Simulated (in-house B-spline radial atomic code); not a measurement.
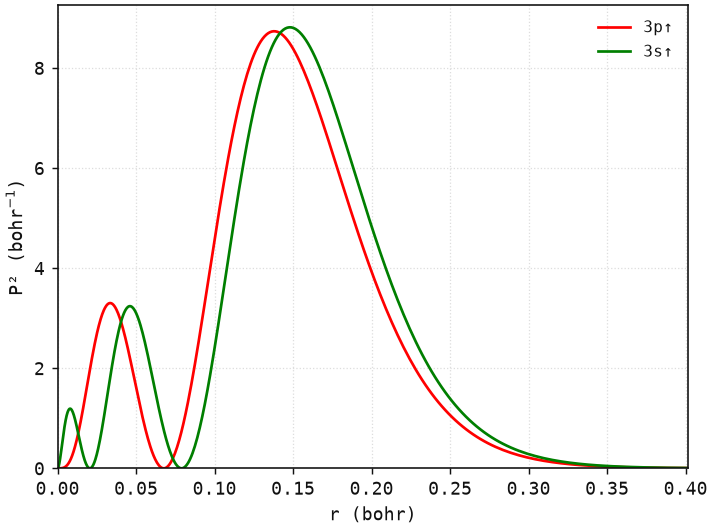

System: the Pu⁸⁰⁺ ion, configuration [Ne] 3s2 3p2 (high spin). Method: non-relativistic PBE0, spin-polarised, spherical density, exact exchange averaged over the configuration, point nucleus, basis-set limit; computed with an in-house B-spline radial code.

The plot shows the radial probability densities P² of 3p up and 3s up.

Q: What does the plot show?

Answer: 3p up: outer maximum at 0.138 bohr, ⟨r⟩ = 0.145 bohr, 1 node, eigenvalue −10.55 keV; 3s up: outer maximum at 0.148 bohr, ⟨r⟩ = 0.154 bohr, 2 nodes, eigenvalue −10.74 keV.

The run behind this took 0.23 s of wall time on one thread (processor not recorded).
